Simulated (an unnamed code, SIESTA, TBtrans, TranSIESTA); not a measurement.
# C3 chain between two Ga chains (relaxed at zero bias, lead layers held): electron transport, part 4 of 5

A study of how the conductance of C3 chain between two Ga chains (relaxed at zero bias, lead layers held) changes with the level of theory. The current runs along the third cell vector; the first and last atoms are layers of the leads.

SIESTA 5.4.2, the unnamed code, TranSIESTA 5.4.2 and TBtrans 5.4.2; PBE, numerical atomic orbitals (DZP), PseudoDojo norm-conserving files converted to PSML; other levels are named step by step (the session's first sound run).

So far, transmission at the Fermi level: step 3 (the same cell by plane waves, PBE) 1.11; step 6 (TBtrans, PBE PseudoDojo norm-conserving, case PBE, DZP) 1.05. Also open channels of the lead: step 6 3.00.

### Step 7. The junction at zero bias, case basis SZP

This step: PBE, numerical atomic orbitals (SZP), PseudoDojo norm-conserving files converted to PSML; open system by non-equilibrium Green functions (TranSIESTA 5.4.2).

Changed here: basis SZP. A smaller basis is cheaper as a rule and a larger one more complete; the conductance shows what that is worth. The electrode was run again at this level first.

Contents of DEV.fdf:

```
SystemLabel DEV
NumberOfAtoms 13
NumberOfSpecies 2
%block ChemicalSpeciesLabel
  1 31 Ga
  2 6 C
%endblock ChemicalSpeciesLabel
LatticeConstant 1.0 Ang
%block LatticeVectors
  9.000000 0.000000 0.000000
  0.000000 9.000000 0.000000
  0.000000 0.000000 29.216800
%endblock LatticeVectors
AtomicCoordinatesFormat Ang
%block AtomicCoordinatesAndAtomicSpecies
  4.500000 4.500000 1.275000 1
  4.500000 4.500000 3.825000 1
  4.500000 4.500000 6.375000 1
  4.500000 4.500000 8.976408 1
  4.500000 4.500000 11.475944 1
  4.500000 4.500000 13.279853 2
  4.500000 4.500000 14.598038 2
  4.500000 4.500000 15.916072 2
  4.500000 4.500000 17.721186 1
  4.500000 4.500000 20.229138 1
  4.500000 4.500000 22.841800 1
  4.500000 4.500000 25.391800 1
  4.500000 4.500000 27.941800 1
%endblock AtomicCoordinatesAndAtomicSpecies
XC.Functional GGA
XC.Authors PBE
PAO.BasisSize SZP
PAO.EnergyShift 0.01 Ry
PAO.SplitNorm 0.15
Mesh.Cutoff 250 Ry
ElectronicTemperature 300 K
Spin non-polarized
MaxSCFIterations 200
SCF.MustConverge true
SCF.DM.Tolerance 0.002
SCF.H.Tolerance 0.03 eV
TS.SCF.DM.Tolerance 0.0001
TS.SCF.H.Tolerance 2.205e-04 Ry
SCF.Mixer.Method Pulay
SCF.Mixer.Weight 0.1
SCF.Mixer.History 10
WriteMullikenPop 1
%block kgrid.MonkhorstPack
  1 0 0 0.0
  0 1 0 0.0
  0 0 6 0.0
%endblock kgrid.MonkhorstPack
%block TS.Elecs
  Left
  Right
%endblock TS.Elecs
%block TS.Elec.Left
  HS ELEC.TSHS
  DM-init bulk
  chemical-potential Left
  semi-inf-direction -A3
  electrode-position 1
  bulk true
  Eta 0.0001 eV
  Out-of-core true
  tbt.Out-of-core false
%endblock TS.Elec.Left
%block TS.Elec.Right
  HS ELEC.TSHS
  DM-init bulk
  chemical-potential Right
  semi-inf-direction +A3
  electrode-position end -1
  bulk true
  Eta 0.0001 eV
  Out-of-core true
  tbt.Out-of-core false
%endblock TS.Elec.Right
%block TS.ChemPots
  Left
  Right
%endblock TS.ChemPots
%block TS.ChemPot.Left
  mu V/2
  contour.eq
    begin
      C-Left
      T-Left
    end
%endblock TS.ChemPot.Left
%block TS.Contour.C-Left
  part circle
  from -40.0 eV + V/2 to -10 kT + V/2
  points 25
  method g-legendre
%endblock TS.Contour.C-Left
%block TS.Contour.T-Left
  part tail
  from prev to inf
  points 10
  method g-fermi
%endblock TS.Contour.T-Left
%block TS.ChemPot.Right
  mu -V/2
  contour.eq
    begin
      C-Right
      T-Right
    end
%endblock TS.ChemPot.Right
%block TS.Contour.C-Right
  part circle
  from -40.0 eV - V/2 to -10 kT - V/2
  points 25
  method g-legendre
%endblock TS.Contour.C-Right
%block TS.Contour.T-Right
  part tail
  from prev to inf
  points 10
  method g-fermi
%endblock TS.Contour.T-Right
TS.Elecs.Neglect.Principal true
TS.Contours.Eq.Pole 2.5 eV
%block TS.Contours.nEq
  neq
%endblock TS.Contours.nEq
%block TS.Contour.nEq.neq
  part line
  from -|V|/2 - 5 kT to |V|/2 + 5 kT
  delta 0.02 eV
  method mid-rule
%endblock TS.Contour.nEq.neq
SaveElectrostaticPotential true
DM.UseSaveDM true
SolutionMethod transiesta
TS.Voltage 0 eV
TS.SCF.dQ.Converge false
TS.Contours.nEq.Eta 0.005 eV
```

On the command line:

```sh
$ OMP_NUM_THREADS=1 mpirun -n 2 siesta DEV.fdf > szp.scf0.out
```

Output:

```text
[...]
initatomlists: Number of atoms, orbitals, and projectors:     13   167   204
siesta: k-grid: Number of k-points = 4
ts: Voltage                                         =    0.0000 Volts
Attempting to read DM, EDM from TSDE file... Failed...
Attempting to read DM from file... Failed...
InitMesh: MESH = 90 x 90 x 288 = 2332800
[...]
iscf     Eharris(eV)        E_KS(eV)     FreeEng(eV)     dDmax    Ef(eV) dHmax(eV)
[...]
ts-scf:   10   -25273.463691   -25273.424522   -25273.424522  0.000999 -4.011763  0.004183
[...]
ts-q:    63.414    38.346     0.604    38.346     0.600 -0.353E-01
ts-scf:   13   -25273.423581   -25273.420883   -25273.420883  0.000077 -4.011763  0.000201
[...]
SCF Convergence by DM+H criterion
max |DM_out - DM_in|         :     0.0000770542
max |H_out - H_in|      (eV) :     0.0002006352
     Q(TS) - Q(dev)          :    -0.0352896841
SCF cycle converged after 13 iterations
Total charge                  [Q]  :    141.96471
Excess charge                [dQ]  : -3.52897E-02
siesta:         Total =  -21264.182095
siesta:         Fermi =      -4.011763
dhscf: Vacuum level (max, mean) =    1.365504    0.296499 eV
Job completed
```

Hardware: 2 MPI ranks of Arm Neoverse V1, shared host.

The open region is not held to a fixed charge; it ends 0.035 electron under neutrality, which can shift levels. The largest force on an atom between the electrode layers and over 3 Å from them is 0.76 eV/Å.

### Step 8. Transmission at zero bias, case basis SZP

This step: PBE, numerical atomic orbitals (SZP), PseudoDojo norm-conserving files converted to PSML; open system by non-equilibrium Green functions (TBtrans 5.4.2).

Contents of TBT.fdf:

```
TS.Voltage 0 eV
%block TBT.k
  1 0 0 0.0
  0 1 0 0.0
  0 0 1 0.0
%endblock TBT.k
%block TBT.Contour.line
  from -2.0125 eV to 2.0125 eV
  delta 0.025 eV
  method mid-rule
%endblock TBT.Contour.line
TBT.T.Bulk true
TBT.DOS.Gf true
TBT.T.Eig 3
TBT.Elecs.Eta 0.0001 eV
TBT.DOS.A true
TBT.Current.Orb true
%include DEV.fdf
```

On the command line:

```sh
$ OMP_NUM_THREADS=1 mpirun -n 2 tbtrans TBT.fdf > szp.tbt0.out
```

Output:

```text
[set-up: chosen lines alone; mixer, timer, moment and ruler lines and repeats of a warning are left out throughout]
                           *  WELCOME TO TBtrans  *
reinit: Reading from file TBT.fdf
reinit: System Label: DEV
tbt: Number of transport k-points = 1
tbt: Electronic temperature (reference)             =  300.0000 K
tbt: No applied bias
tbt:           >> Electrodes <<
tbt: >> Left
tbt:   Chemical shift                               =    0.000000 eV
tbt:   Electronic temperature                       =  300.000000 K
[...]
Overlap          :  S(40,96)|@R=2 =   0.00
 Right principal cell is extending out with 64 elements:
    Atom 1 connects with atom 3
    Orbital 12 connects with orbital 40
    Hamiltonian value: |H(12,166)|@R=-2 =  0.653E-10 eV
    Overlap          :  S(12,166)|@R=-2 =   0.00
Region (7): [A]-device
  [ 4 -- 10 ]
  [ 1 -- 3 ]
  [ 4 -- 7 ]
  [ 11 -- 13 ]
  [ 7 -- 10 ]
Region (2): [TRI] device region
tbt: Estimated file size of DEV.TBT.nc: 3.673 MB
[...]
Currents (ensure entire Fermi function window):
Left -> Right, V [V] / I [A]:  0.00000     V /  0.00000     A
Left -> Right, V [V] / P [W]:  0.00000     V /  0.00000     W
```

One spin; set to 0 where a lead has no channel. The transmission by energy, zero at the Fermi level:

```csv
energy (eV),transmission
-2.0000,0.00882
-1.7500,0.00878
-1.5000,0.00238
-1.2500,0.00756
-1.0000,0.00779
-0.7500,0.00764
-0.5000,0.00740
-0.2500,0.00713
0.0000,1.01
0.1750,1.09
0.2500,1.08
0.5000,1.01
0.7500,0.942
1.0000,0.902
1.2500,0.904
1.5000,0.950
1.7500,1.04
2.0000,1.19
```

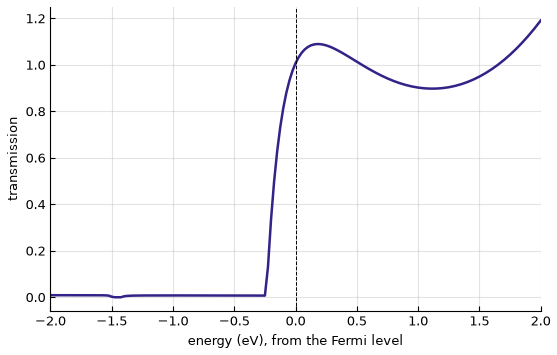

Transmission, plotted against energy.

The conductance is 0.993 G0, 4.5 % under that of the case PBE, DZP. The largest eigenchannels at the Fermi level pass 0.50 and 0.50. The density of states has a one-point peak at -0.53 eV that leaves no mark in T(E): a state that the leads don't reach. Once a bias window covers it, its filling is not fixed by the method. By hand: Mott's formula S = −(π²k²T/3e) d ln T/dE has the factor 7.33 µV/K × eV at 300 K; T(−0.05 eV) = 0.9328 and T(+0.05 eV) = 1.052 give a slope of 1.20 per eV and S ≈ -8.82 µV/K, against -9.70 from the full integral.

### Step 9. The junction at zero bias, case basis TZP, energy shift 0.002 Ry

This step: PBE, numerical atomic orbitals (TZP), PseudoDojo norm-conserving files converted to PSML; open system by non-equilibrium Green functions (TranSIESTA 5.4.2).

Changed here: basis TZP, energy shift 0.002 Ry. A smaller basis is cheaper as a rule and a larger one more complete; the conductance shows what that is worth. The electrode was run again at this level first.

DEV.fdf, as its differences from that of step 7:

```diff
@@ -31,4 +31,4 @@
 XC.Authors PBE
-PAO.BasisSize SZP
-PAO.EnergyShift 0.01 Ry
+PAO.BasisSize TZP
+PAO.EnergyShift 0.002 Ry
 PAO.SplitNorm 0.15
```

On the command line:

```sh
$ OMP_NUM_THREADS=1 mpirun -n 2 siesta DEV.fdf > long.scf0.out
```

Output:

```text
[...]
initatomlists: Number of atoms, orbitals, and projectors:     13   271   204
siesta: k-grid: Number of k-points = 4
ts: Voltage                                         =    0.0000 Volts
Attempting to read DM, EDM from TSDE file... Failed...
Attempting to read DM from file... Failed...
InitMesh: MESH = 90 x 90 x 288 = 2332800
[...]
iscf     Eharris(eV)        E_KS(eV)     FreeEng(eV)     dDmax    Ef(eV) dHmax(eV)
[...]
ts-scf:   12   -25261.288559   -25261.355701   -25261.355701  0.003390 -4.052075  0.021809
[...]
ts-q:    63.236    38.145     0.809    38.145     0.803 -0.629E-02
ts-scf:   15   -25261.386793   -25261.387258   -25261.387258  0.000093 -4.052075  0.000400
[...]
SCF Convergence by DM+H criterion
max |DM_out - DM_in|         :     0.0000933189
max |H_out - H_in|      (eV) :     0.0003998186
     Q(TS) - Q(dev)          :    -0.0062940833
SCF cycle converged after 15 iterations
Total charge                  [Q]  :    141.99371
Excess charge                [dQ]  : -6.29408E-03
siesta:         Total =  -21278.364607
siesta:         Fermi =      -4.052075
dhscf: Vacuum level (max, mean) =    0.696933    0.123730 eV
Job completed
```

The open region is not held to a fixed charge; it ends 0.0063 electron under neutrality, which is small.

### Step 10. Transmission at zero bias, case basis TZP, energy shift 0.002 Ry

This step: PBE, numerical atomic orbitals (TZP), PseudoDojo norm-conserving files converted to PSML; open system by non-equilibrium Green functions (TBtrans 5.4.2).

TBT.fdf is that of step 8.

On the command line:

```sh
$ OMP_NUM_THREADS=1 mpirun -n 2 tbtrans TBT.fdf > long.tbt0.out
```

Output:

```text
[set-up: chosen lines alone; mixer, timer, moment and ruler lines and repeats of a warning are left out throughout]
                           *  WELCOME TO TBtrans  *
reinit: Reading from file TBT.fdf
reinit: System Label: DEV
tbt: Number of transport k-points = 1
tbt: Electronic temperature (reference)             =  300.0000 K
tbt: No applied bias
tbt:           >> Electrodes <<
tbt: >> Left
tbt:   Chemical shift                               =    0.000000 eV
tbt:   Electronic temperature                       =  300.000000 K
[...]
Overlap          :  S(64,1208)|@R=2 =  0.525E-06
 Right principal cell is extending out with 64 elements:
    Atom 1 connects with atom 3
    Orbital 20 connects with orbital 64
    Hamiltonian value: |H(20,1846)|@R=-2 =  0.579E-02 eV
    Overlap          :  S(20,1846)|@R=-2 =  0.525E-06
Region (7): [A]-device
  [ 4 -- 10 ]
  [ 1 -- 3 ]
  [ 4 -- 9 ]
  [ 11 -- 13 ]
  [ 5 -- 10 ]
Region (2): [TRI] device region
tbt: Estimated file size of DEV.TBT.nc: 12.434 MB
[...]
Currents (ensure entire Fermi function window):
Left -> Right, V [V] / I [A]:  0.00000     V /  0.00000     A
Left -> Right, V [V] / P [W]:  0.00000     V /  0.00000     W
```

One spin; set to 0 where a lead has no channel. Table of transmission by energy, zero at the Fermi level:

```csv
energy (eV),transmission
-2.0000,0.0117
-1.7500,0.0116
-1.5000,0.0106
-1.2500,0.0109
-1.0000,0.0107
-0.7500,0.0104
-0.5000,0.00999
-0.2500,0.00956
0.0000,1.02
0.2500,1.13
0.5000,1.10
0.7500,1.05
1.0000,1.02
1.2500,1.02
1.5000,1.07
1.7500,1.16
2.0000,1.31
```

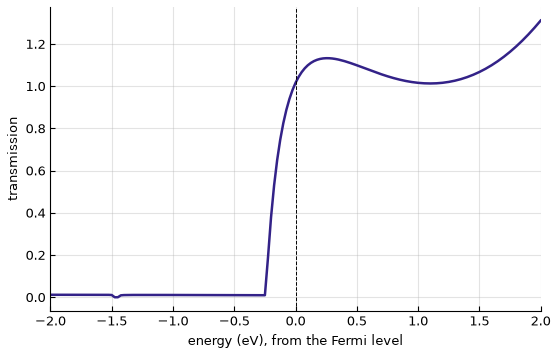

Transmission, plotted against energy.

The conductance is 1.00 G0, 3.5 % under that of the case PBE, DZP. The largest eigenchannels at the Fermi level pass 0.50 and 0.50.

### Step 11. Self-consistent junction, 0 V, case basis TZP

This step: PBE, numerical atomic orbitals (TZP), PseudoDojo norm-conserving files converted to PSML; open system by non-equilibrium Green functions (TranSIESTA 5.4.2).

Changed here: basis TZP. A smaller basis is cheaper as a rule and a larger one more complete; the conductance shows what that is worth. The electrode was run again at this level first.

DEV.fdf, as its differences from that of step 9:

```diff
@@ -32,3 +32,3 @@
 PAO.BasisSize TZP
-PAO.EnergyShift 0.002 Ry
+PAO.EnergyShift 0.01 Ry
 PAO.SplitNorm 0.15
```

On the command line:

```sh
$ OMP_NUM_THREADS=1 mpirun -n 2 siesta DEV.fdf > tzp.scf0.out
```

Output:

```text
[...]
initatomlists: Number of atoms, orbitals, and projectors:     13   271   204
siesta: k-grid: Number of k-points = 4
ts: Voltage                                         =    0.0000 Volts
Attempting to read DM, EDM from TSDE file... Failed...
Attempting to read DM from file... Failed...
InitMesh: MESH = 90 x 90 x 288 = 2332800
[...]
iscf     Eharris(eV)        E_KS(eV)     FreeEng(eV)     dDmax    Ef(eV) dHmax(eV)
[...]
ts-scf:   10   -25278.668797   -25278.672772   -25278.672772  0.000122 -3.732722  0.035345
[...]
ts-q:    63.241    38.202     0.764    38.202     0.761 -0.313E-01
ts-scf:   13   -25278.659770   -25278.659608   -25278.659608  0.000027 -3.732722  0.000801
[...]
SCF Convergence by DM+H criterion
max |DM_out - DM_in|         :     0.0000274396
max |H_out - H_in|      (eV) :     0.0008008778
     Q(TS) - Q(dev)          :    -0.0313237972
SCF cycle converged after 13 iterations
Total charge                  [Q]  :    141.96868
Excess charge                [dQ]  : -3.13238E-02
siesta:         Total =  -21269.712192
siesta:         Fermi =      -3.732722
dhscf: Vacuum level (max, mean) =    0.989267    0.176686 eV
Job completed
```

The open region is not held to a fixed charge; it ends 0.031 electron under neutrality, which can shift levels.

### Step 12. Transmission at zero bias, case basis TZP

This step: PBE, numerical atomic orbitals (TZP), PseudoDojo norm-conserving files converted to PSML; open system by non-equilibrium Green functions (TBtrans 5.4.2).

TBT.fdf is that of step 10.

On the command line:

```sh
$ OMP_NUM_THREADS=1 mpirun -n 2 tbtrans TBT.fdf > tzp.tbt0.out
```

Output:

```text
[set-up: chosen lines alone; mixer, timer, moment and ruler lines and repeats of a warning are left out throughout]
                           *  WELCOME TO TBtrans  *
reinit: Reading from file TBT.fdf
reinit: System Label: DEV
tbt: Number of transport k-points = 1
tbt: Electronic temperature (reference)             =  300.0000 K
tbt: No applied bias
tbt:           >> Electrodes <<
tbt: >> Left
tbt:   Chemical shift                               =    0.000000 eV
tbt:   Electronic temperature                       =  300.000000 K
[...]
Overlap          :  S(64,152)|@R=2 =   0.00
 Right principal cell is extending out with 64 elements:
    Atom 1 connects with atom 3
    Orbital 20 connects with orbital 64
    Hamiltonian value: |H(20,262)|@R=-2 =  0.653E-10 eV
    Overlap          :  S(20,262)|@R=-2 =   0.00
Region (7): [A]-device
  [ 4 -- 10 ]
  [ 1 -- 3 ]
  [ 4 -- 7 ]
  [ 11 -- 13 ]
  [ 7 -- 10 ]
Region (2): [TRI] device region
tbt: Estimated file size of DEV.TBT.nc: 9.571 MB
[...]
Currents (ensure entire Fermi function window):
Left -> Right, V [V] / I [A]:  0.00000     V /  0.00000     A
Left -> Right, V [V] / P [W]:  0.00000     V /  0.00000     W
```

One spin; set to 0 where a lead has no channel. Transmission against energy, zero at the Fermi level:

```csv
energy (eV),transmission
-2.000,0.0114
-1.800,0.0112
-1.600,0.0106
-1.400,0.00699
-1.200,0.0110
-1.000,0.0107
-0.800,0.0104
-0.600,0.0101
-0.400,0.00977
-0.200,0.412
0.000,1.05
0.200,1.14
0.225,1.14
0.400,1.11
0.600,1.06
0.800,1.02
1.000,1.000
1.200,1.00
1.400,1.04
1.600,1.10
1.800,1.19
2.000,1.32
```

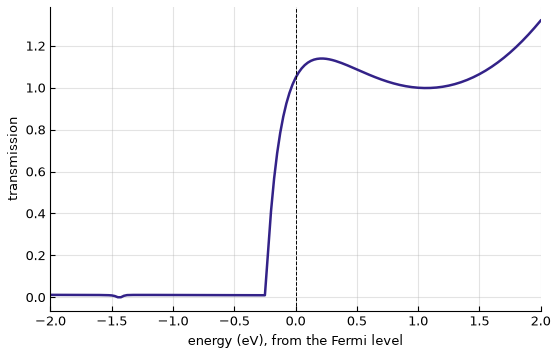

Transmission, plotted against energy.

The conductance is 1.03 G0, 0.58 % under that of the case PBE, DZP. The largest eigenchannels at the Fermi level pass 0.52 and 0.52.

### Step 13. Self-consistent junction, 0 V, case basis DZ

This step: PBE, numerical atomic orbitals (DZ), PseudoDojo norm-conserving files converted to PSML; open system by non-equilibrium Green functions (TranSIESTA 5.4.2).

Changed here: basis DZ. A smaller basis is cheaper as a rule and a larger one more complete; the conductance shows what that is worth. The electrode was run again at this level first.

DEV.fdf, as its differences from that of step 11:

```diff
@@ -31,3 +31,3 @@
 XC.Authors PBE
-PAO.BasisSize TZP
+PAO.BasisSize DZ
 PAO.EnergyShift 0.01 Ry
```

On the command line:

```sh
$ OMP_NUM_THREADS=1 mpirun -n 2 siesta DEV.fdf > dz.scf0.out
```

Output:

```text
[...]
initatomlists: Number of atoms, orbitals, and projectors:     13   154   204
siesta: k-grid: Number of k-points = 4
ts: Voltage                                         =    0.0000 Volts
Attempting to read DM, EDM from TSDE file... Failed...
Attempting to read DM from file... Failed...
InitMesh: MESH = 90 x 90 x 288 = 2332800
[...]
iscf     Eharris(eV)        E_KS(eV)     FreeEng(eV)     dDmax    Ef(eV) dHmax(eV)
[...]
ts-scf:   10   -25298.233207   -25298.247189   -25298.247189  0.001562 -3.568945  0.009028
[...]
ts-q:    63.244    38.199     0.754    38.199     0.745 -0.581E-01
ts-scf:   13   -25298.256391   -25298.256498   -25298.256498  0.000011 -3.568945  0.000187
[...]
SCF Convergence by DM+H criterion
max |DM_out - DM_in|         :     0.0000107705
max |H_out - H_in|      (eV) :     0.0001871444
     Q(TS) - Q(dev)          :    -0.0580758909
SCF cycle converged after 13 iterations
Total charge                  [Q]  :    141.94192
Excess charge                [dQ]  : -5.80759E-02
siesta:         Total =  -21264.477997
siesta:         Fermi =      -3.568945
dhscf: Vacuum level (max, mean) =    0.938042    0.150346 eV
Job completed
```

The open region is not held to a fixed charge; it ends 0.058 electron under neutrality, which can shift levels.

### Step 14. Transmission at zero bias, case basis DZ

This step: PBE, numerical atomic orbitals (DZ), PseudoDojo norm-conserving files converted to PSML; open system by non-equilibrium Green functions (TBtrans 5.4.2).

TBT.fdf is that of step 12.

On the command line:

```sh
$ OMP_NUM_THREADS=1 mpirun -n 2 tbtrans TBT.fdf > dz.tbt0.out
```

Output:

```text
[set-up: chosen lines alone; mixer, timer, moment and ruler lines and repeats of a warning are left out throughout]
                           *  WELCOME TO TBtrans  *
reinit: Reading from file TBT.fdf
reinit: System Label: DEV
tbt: Number of transport k-points = 1
tbt: Electronic temperature (reference)             =  300.0000 K
tbt: No applied bias
tbt:           >> Electrodes <<
tbt: >> Left
tbt:   Chemical shift                               =    0.000000 eV
tbt:   Electronic temperature                       =  300.000000 K
[...]
Overlap          :  S(30,82)|@R=2 =   0.00
 Right principal cell is extending out with 9 elements:
    Atom 1 connects with atom 3
    Orbital 4 connects with orbital 30
    Hamiltonian value: |H(4,147)|@R=-2 =  0.460E-11 eV
    Overlap          :  S(4,147)|@R=-2 =   0.00
Region (7): [A]-device
  [ 4 -- 10 ]
  [ 1 -- 3 ]
  [ 4 -- 7 ]
  [ 11 -- 13 ]
  [ 7 -- 10 ]
Region (2): [TRI] device region
tbt: Estimated file size of DEV.TBT.nc: 2.691 MB
[...]
Currents (ensure entire Fermi function window):
Left -> Right, V [V] / I [A]:  0.00000     V /  0.00000     A
Left -> Right, V [V] / P [W]:  0.00000     V /  0.00000     W
```

One spin; set to 0 where a lead has no channel. Transmission against energy, zero at the Fermi level:

```csv
energy (eV),transmission
-2.000,0.0101
-1.800,0.00967
-1.600,0.00839
-1.400,0
-1.200,0
-1.000,0.0101
-0.800,0.0102
-0.600,0.00987
-0.400,0.00948
-0.200,0.482
0.000,1.08
0.200,1.17
0.400,1.16
0.600,1.12
0.800,1.09
1.000,1.08
1.200,1.09
1.400,1.13
1.600,1.20
1.800,1.29
2.000,1.41
```

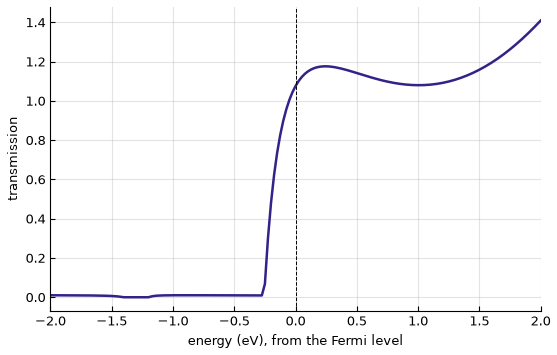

Transmission, plotted against energy.

The conductance is 1.06 G0, 2.3 % over that of the case PBE, DZP. The largest eigenchannels at the Fermi level pass 0.53 and 0.53.

(Continued in part 5 of 5.)

[Logs are printed without paths, hosts, clocks, repeated set-up lines and the standing remarks that a program may print on its own settings, such as how far it seeks lower states.]

[Hosts, paths, dates, database ids (printed as entryN), source tags and the programs' standing remarks are cut or masked in the printed files.]

[The hand estimate by Mott's formula is printed only where it lies within 25 % of the full integral.]
